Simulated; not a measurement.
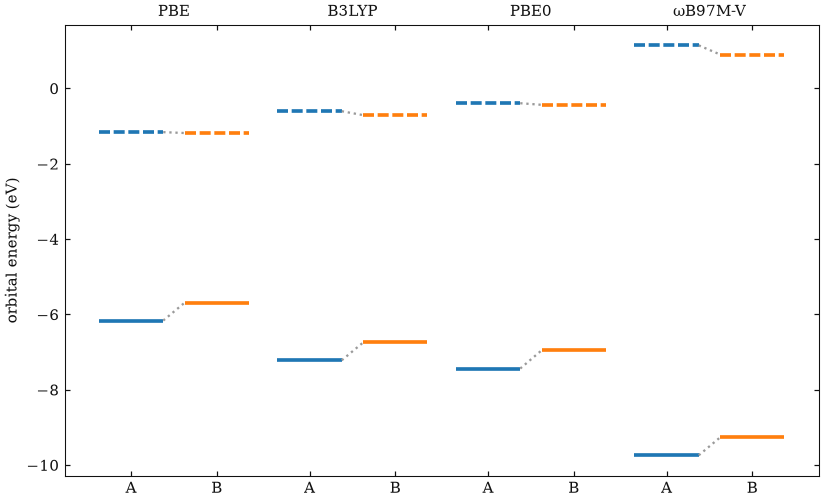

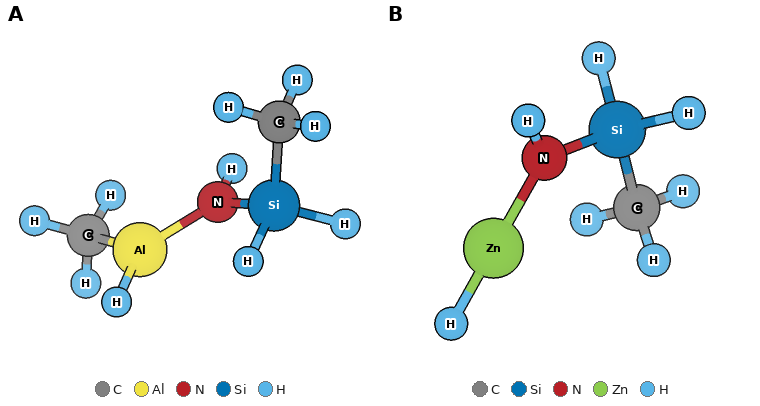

One change: A, C₂H₁₀AlNSi (SMILES [CH3][AlH][NH][SiH2]C), becomes B, CH₇NSiZn (SMILES C[SiH2][NH][ZnH]). CH₄Al (bound through Al) on N is replaced by ZnH. HOMO (solid) and LUMO (dashed) computed in def2-TZVPP at PBE0-D4/def2-TZVP geometries, both minima by their frequencies, gas phase. Empty levels above zero depend strongly on the basis.

> What does the change do to HOMO and LUMO?

PBE: the HOMO rises by 0.47 eV, the LUMO falls by 0.02 eV, and the separation goes from 5.00 to 4.50 eV. B3LYP: the HOMO rises by 0.47 eV, the LUMO falls by 0.10 eV, and the separation goes from 6.61 to 6.04 eV. PBE0: the HOMO rises by 0.48 eV, the LUMO falls by 0.04 eV, and the separation goes from 7.04 to 6.52 eV. ωB97M-V: the HOMO rises by 0.48 eV, the LUMO falls by 0.24 eV, and the separation goes from 10.88 to 10.16 eV.

> Do the functionals agree on the effect?

They agree on the direction for both levels; the HOMO shift lies between 0.47 and 0.48 eV and the LUMO shift between −0.24 and −0.02 eV, while the separations themselves differ by up to 5.9 eV between functionals.

Known limits of this run: one conformer of each flexible molecule.
